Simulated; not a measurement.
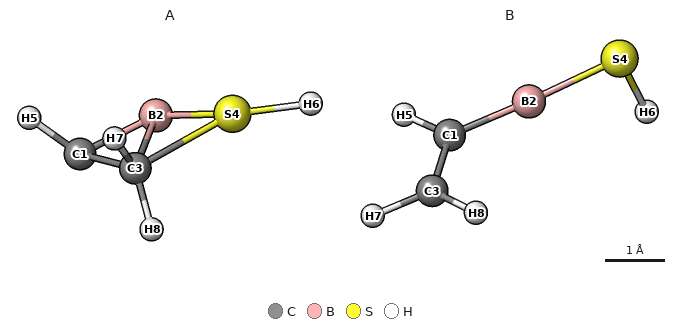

Two geometries of C₂H₄BS (charge +1), drawn at one scale. One is the start of a relaxation, the other its converged end. The picture is a ball-and-stick view, seen from a free direction.

These are results of RKS PBE-D4/def2-SVP, not measurements. Settings: force threshold 0.03 eV/Å; at most 250 steps.

Which geometry has the lower energy?

Structure B is the relaxed one. The largest move after the best rigid fit is that of H7, 2.00 Å. Largest moves by element: H 2.00 Å, S 1.27 Å, B 0.98 Å, C 0.87 Å. Near-neighbour distances that change, for instance: C3–S4 1.968 → 4.052 Å, B2–C3 1.802 → 2.470 Å, C1–C3 1.594 → 1.371 Å, B2–S4 1.654 → 1.712 Å. Bonds break: C3–S4 (1.97 → 4.05 Å). Among the angles between lasting bonds that change: B2–S4–H6 149.3° → 91.7°, C1–B2–S4 126.4° → 176.6°, B2–C1–C3 71.8° → 120.5°. After 19 geometry steps the energy has fallen by 107.4 kcal/mol. The largest force component goes from 4 to 0.012 eV/Å. The run took 23 s on 2 threads of Arm Neoverse V2, with other jobs on the host.
